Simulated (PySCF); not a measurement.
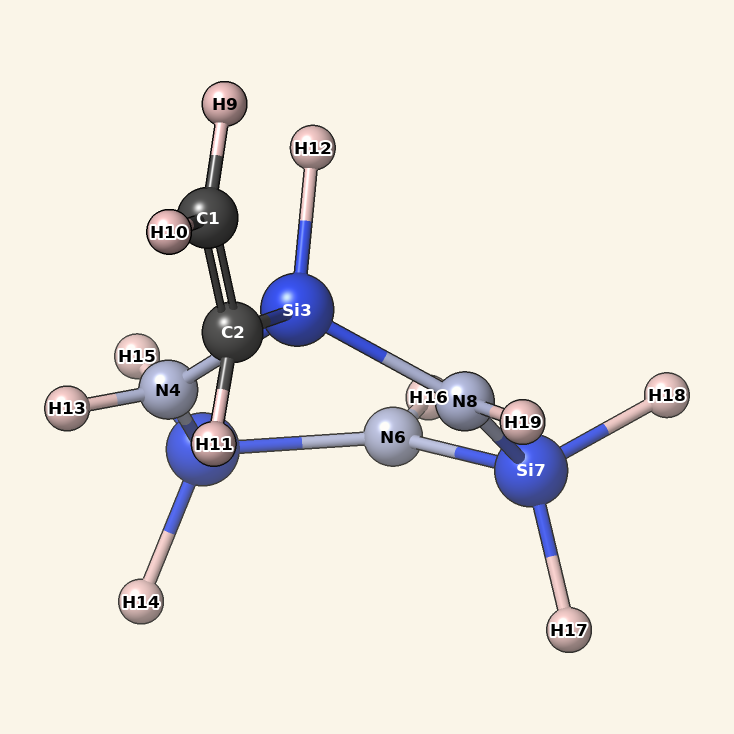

Si3 lies behind C2. The molecule seen a little off the C2–Si3 bond, C2 in front. Atoms fade into the background with distance from the viewer. Computed geometry: PBE0-D3(BJ)/def2-SVP optimisation. No frequency run is at hand to confirm it as a minimum.

### What is the torsion angle C1–C2–Si3–N4? The sign is positive where the front bond must turn clockwise to cover the back bond.

−121°, anticlinal.

Cost: the PBE0-D3(BJ)/def2-SVP geometry optimisation behind this (19 atoms in its input) needed 3.7 min of wall time on one thread of Arm Neoverse V2, with a peak memory of 0.77 GiB. The host was shared with other jobs.
